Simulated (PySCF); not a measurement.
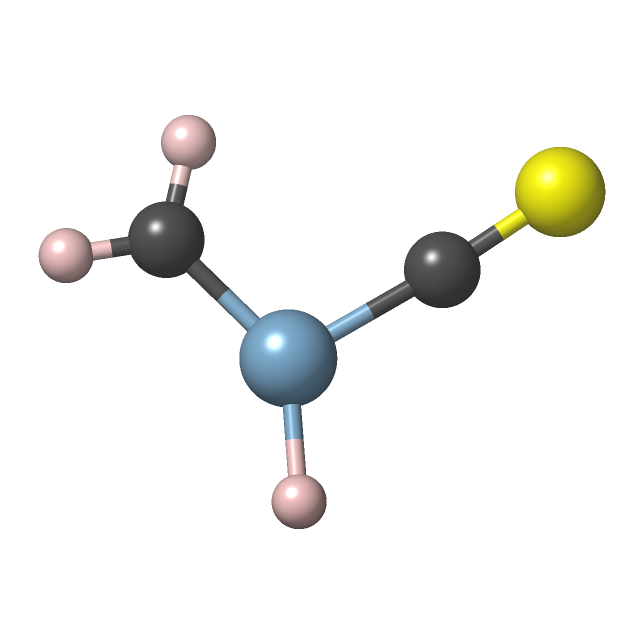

Source: calculation with PySCF.

Ball-and-stick drawing of a structure. Colours: aluminium light blue, carbon dark grey, sulfur yellow, hydrogen pink.

**Give the formula.**

C₂H₃AlS, 7 atoms: 2 carbon, 3 hydrogen, 1 aluminium and 1 sulfur.

**How many sets of symmetry-equivalent atoms are there?**

7: 1 Al, 1 C, 1 C, 1 S, 1 H, 1 H, 1 H.

**Count the bonded pairs by element.**

2 C–Al, 2 C–H, 1 Al–H, 1 C–S. Sticks follow a distance rule.

**Give the symmetry (Schoenflies symbol).**

Cs.

Cost: the PySCF run behind this (7 atoms in its input) needed 81 s of wall time on 2 threads of Intel Xeon 6975P-C. The host was shared with other jobs.
